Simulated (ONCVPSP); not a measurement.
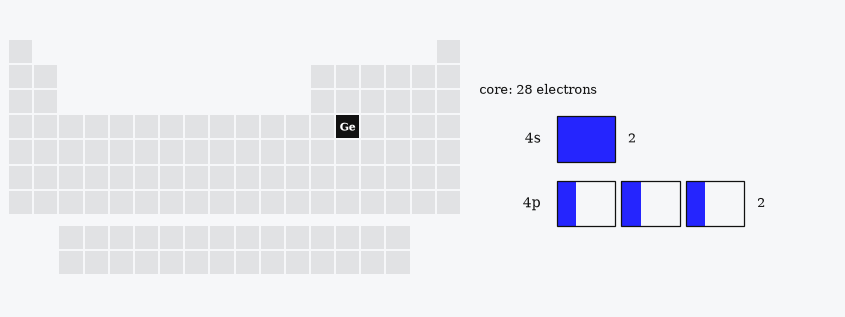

Left, the place of germanium in the periodic table; right, the valence shells of the reference configuration: a box for each of the 2l + 1 orbitals, shaded by the share of the shell that is filled, with the electron count at the right.

# Ge: pseudopotential generation

Germanium (Ge, Z = 32), core [Ar] 3d10, reference valence 4s2 4p2, valence charge 4. Computed at this level: ONCV potential, PBE, scalar-relativistic, made with ONCVPSP 4.0.1.

**Input**
```
# ATOM AND REFERENCE CONFIGURATION
# atsym  z   nc   nv     iexc    psfile
  Ge 32.00    6    2        4      upf
#
#   n    l    f
    1    0    2.00
    2    0    2.00
    2    1    6.00
    3    0    2.00
    3    1    6.00
    3    2   10.00
    4    0    2.00
    4    1    2.00
#
# PSEUDOPOTENTIAL AND OPTIMIZATION
# lmax
    1
#
#   l,   rc,      ep,       ncon, nbas, qcut
    0    1.50    0.00    4    8    4.90
    1    2.35    0.00    4    7    2.90
#
# LOCAL POTENTIAL
# lloc, lpopt,  rc(5),   dvloc0
    4    3    1.45    0.00
#
# VANDERBILT-KLEINMAN-BYLANDER PROJECTORs
# l, nproj, debl
    0    1    2.70
    1    1    2.40
#
# MODEL CORE CHARGE
# icmod, fcfact, rcfact
    0    0.00    0.00
#
# LOG DERIVATIVE ANALYSIS
# epsh1, epsh2, depsh
   -2.00    5.00    0.02
#
# OUTPUT GRID
# rlmax, drl
    6.00    0.01
#
# TEST CONFIGURATIONS
# ncnf
    4
# nvcnf
#   n    l    f
    2
    4    0    2.00
    4    1    1.00
#
    2
    4    0    2.00
    4    1    0.00
#
    2
    4    0    1.00
    4    1    0.00
#
    2
    4    0    1.00
    4    1    3.00
#
```

Command:
```bash
oncvpsp.x < Ge.dat > Ge.out
```

**The program's output (extracts)**
```
ONCVPSP  (Optimized Norm-Conservinng Vanderbilt PSeudopotential)
scalar-relativistic version 4.0.1

#   n    l    f        energy (Ha)
    1    0    2.00    -4.0281571E+02
    2    0    2.00    -5.0412488E+01
    2    1    6.00    -4.4051811E+01
    3    0    2.00    -6.1919266E+00
    3    1    6.00    -4.2489733E+00
    3    2   10.00    -1.0771536E+00
    4    0    2.00    -4.3112376E-01
    4    1    2.00    -1.4315416E-01

Reference configufation results
  iterations    25
  all-electron total energy (Ha)   -2.09883316D+03

Begin loop to  construct optimized pseudo wave functions
and semi-local pseudopoentials for all angular momenta

Calculating optimized projector #   1

 for l=   0

    Fraction of norm inside rc  0.221562
    Optimizing pswf for qcut=   4.91 a_B^-1,  ecut=  12.04 Ha
    Residual kinetic energy error=  1.06D-04 Ha

    Energy error per electron        Cutoff
         Ha          eV             Ha
         0.01000     0.27211        6.16
         0.00100     0.02721        8.81
         0.00010     0.00272       13.60
         0.00001     0.00027       75.17

Calculating optimized projector #   1

 for l=   1

    Fraction of norm inside rc  0.383902
    Optimizing pswf for qcut=   2.90 a_B^-1,  ecut=   4.21 Ha
    Residual kinetic energy error=  3.80D-04 Ha

    Energy error per electron        Cutoff
         Ha          eV             Ha
         0.01000     0.27211        1.79
         0.00100     0.02721        2.81
         0.00010     0.00272       17.72
         0.00001     0.00027       25.59

Construct Vanderbilt / Kleinmman-Bylander projectors

Pseudoatom total energy   -3.773773

Diagnostic tests using Vanderbilt-Kleinman-Bylander pseudopotentials
  1 or more projectors used as specified by nproj input data

   l    rcore       rmatch      e in        delta e   norm test  slope test

   0   1.5022667   1.5478788  -0.4311238  -0.0000009   1.0000023   0.9999892

   1   2.3528574   2.4242952  -0.1431542  -0.0000004   1.0000003   1.0000110

 Testing for bound ghosts
   n   l    E NL Schr. Eq   E Basis Diag.   E Cutoff

   1   0       -0.431125       -0.413071     82.36

   2   1       -0.143155       -0.138334     27.67

 Testing for highly-localized positive-energy ghosts
       l    <radius>/rc     E Basis Diag.   E Cutoff

       0        0.958540        1.724799     82.36  WARNING - GHOST(+)

Test configuration 0

   n   l     f        eae           eps        diff
   1   0  2.0000 -402.81570560
   2   0  2.0000  -50.41248757
   2   1  6.0000  -44.05181077
   3   0  2.0000   -6.19192659
   3   1  6.0000   -4.24897334
   3   2 10.0000   -1.07715362
   4   0  2.0000   -0.43112376   -0.43112463   -8.77D-07
   4   1  2.0000   -0.14315416   -0.14315452   -3.56D-07

    Total energies and differences
      AE_ref= -2.09883316D+03  AE_tst= -2.09883316D+03  dif=  0.00D+00
      PS_ref= -3.77377308D+00  PS_tst= -3.77377308D+00  dif=  5.77D-15
      PSP excitation error= -5.77D-15

Test configuration 1

   n   l     f        eae           eps        diff
   1   0  2.0000 -403.15060002
   2   0  2.0000  -50.74465659
   2   1  6.0000  -44.38432619
   3   0  2.0000   -6.52362329
   3   1  6.0000   -4.58069972
   3   2 10.0000   -1.40818962
   4   0  2.0000   -0.72980429   -0.73025033   -4.46D-04
   4   1  1.0000   -0.41315242   -0.41334645   -1.94D-04

    Total energies and differences
      AE_ref= -2.09883316D+03  AE_tst= -2.09855959D+03  dif=  2.74D-01
      PS_ref= -3.77377308D+00  PS_tst= -3.50010956D+00  dif=  2.74D-01
      PSP excitation error= -9.34D-05

Test configuration 2

   n   l     f        eae           eps        diff
   1   0  2.0000 -403.55957955
   2   0  2.0000  -51.14734444
   2   1  6.0000  -44.78776752
   3   0  2.0000   -6.92516083
   3   1  6.0000   -4.98220147
   3   2 10.0000   -1.80786425
   4   0  2.0000   -1.07491036   -1.07579791   -8.88D-04

    Total energies and differences
      AE_ref= -2.09883316D+03  AE_tst= -2.09799220D+03  dif=  8.41D-01
      PS_ref= -3.77377308D+00  PS_tst= -2.93232609D+00  dif=  8.41D-01
      PSP excitation error= -4.94D-04

Test configuration 3

   n   l     f        eae           eps        diff
   1   0  2.0000 -404.08879965
   2   0  2.0000  -51.66384468
   2   1  6.0000  -45.30535013
   3   0  2.0000   -7.44173834
   3   1  6.0000   -5.49827965
   3   2 10.0000   -2.31871468
   4   0  1.0000   -1.48670540   -1.47613027    1.06D-02

    Total energies and differences
      AE_ref= -2.09883316D+03  AE_tst= -2.09671363D+03  dif=  2.12D+00
      PS_ref= -3.77377308D+00  PS_tst= -1.65654468D+00  dif=  2.12D+00
      PSP excitation error=  2.29D-03

Test configuration 4

   n   l     f        eae           eps        diff
   1   0  2.0000 -402.88231889
   2   0  2.0000  -50.47638987
   2   1  6.0000  -44.11572528
   3   0  2.0000   -6.25782971
   3   1  6.0000   -4.31469004
   3   2 10.0000   -1.14104686
   4   0  1.0000   -0.46624101   -0.46485918    1.38D-03
   4   1  3.0000   -0.16843102   -0.16842146    9.56D-06

    Total energies and differences
      AE_ref= -2.09883316D+03  AE_tst= -2.09854017D+03  dif=  2.93D-01
      PS_ref= -3.77377308D+00  PS_tst= -3.48141156D+00  dif=  2.92D-01
      PSP excitation error=  6.22D-04
```

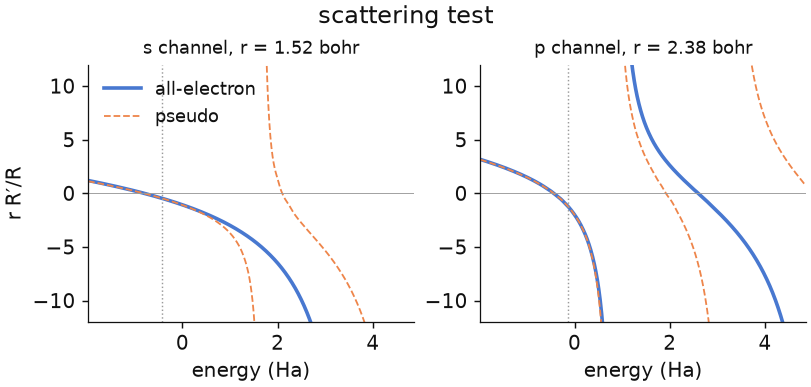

Logarithmic derivatives r R′/R at the test radius against energy, all-electron atom (solid) and pseudo-atom (dashed). Here R(r) is the radial function. The dotted line marks the reference energy of the channel. Not drawn: d: not judged; f: not judged.

- Poles, where the radial function vanishes at the test radius: s: all-electron at 3.9 Ha, pseudo at 1.7 Ha; p: all-electron at 0.9 Ha, pseudo at 0.8 and 3.2 Ha.
- Zeros of the logarithmic derivative: s: all-electron -0.8 Ha, pseudo -0.8 and 2.1 Ha; p: all-electron -0.4 and 2.6 Ha, pseudo -0.4 and 1.9 Ha.

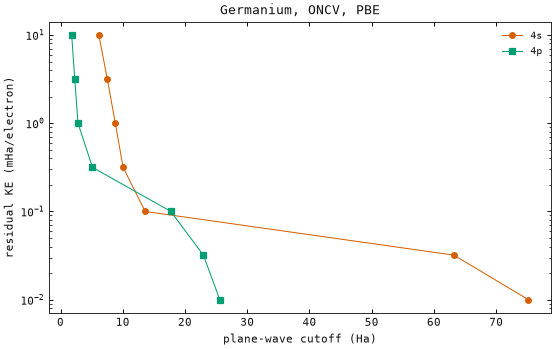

Residual kinetic energy of the pseudo-waves (the first of each channel, and further valence shells) beyond the plane-wave cutoff, as the generator prints it.

- Cutoffs for 1 mHa per electron: 4s: 8.8 Ha; 4p: 2.8 Ha.
- Cutoffs for the occupied states: 8.8 Ha for 1 mHa and 18 Ha for 0.1 mHa per electron. The first is set by 4s.
- Hardest wave at 1 mHa per electron: 4s, with rc = 1.50 bohr and qcut = 4.9 1/bohr. The optimisation minimises, but can't always remove, the kinetic energy above qcut²/2 = 12.0 Ha, and a larger rc would as a rule soften the wave at some cost in transferability.

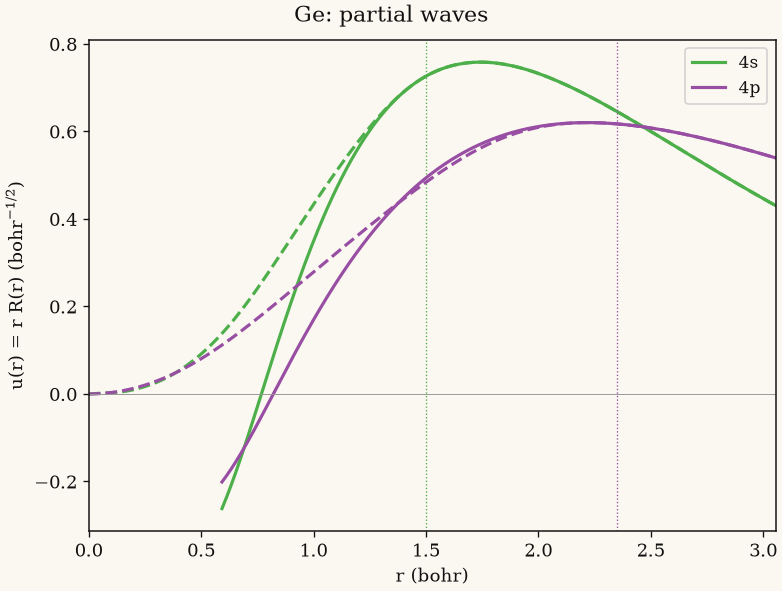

Partial waves u(r) = r R(r), all-electron (solid) and pseudo (dashed). Dotted lines mark the matching radii. The innermost oscillations of some all-electron curves aren't drawn. Pseudo-waves: 4s has no node; 4p has no node.

**Summary**

- outcome: generated, with a spurious state above the valence levels
- cutoffs needed: 8.8 Ha and 18 Ha (the cutoffs at which the residual kinetic energy of the hardest occupied pseudo-wave falls to 1 and 0.1 mHa per electron)
- ghost test: no bound ghost flagged; GHOST(+) flagged for s at 46.9 eV
- largest excitation error: +62 meV (all-electron minus pseudo) for 4s1 4p0, out of 4 test configurations
- clearest signs, in the scattering phases, of states that the all-electron atom lacks: s near 1.7 Ha
- range over which the phases arctan(r R′/R) at the test radius agree within 0.05 rad (a looser test near the poles than one of phase shifts): s: up to about 0.9 Ha; p: up to about 1.2 Ha; d: not judged, local potential alone; f: not judged, local potential alone
- hardware: 1 CPU thread, shared host
- wall time: 1.5 s

**Notes**

The scattering phases show an s state near 1.7 Ha, 2.2 Ha above the channel's reference energy, that the all-electron atom lacks; it spoils states at that energy.
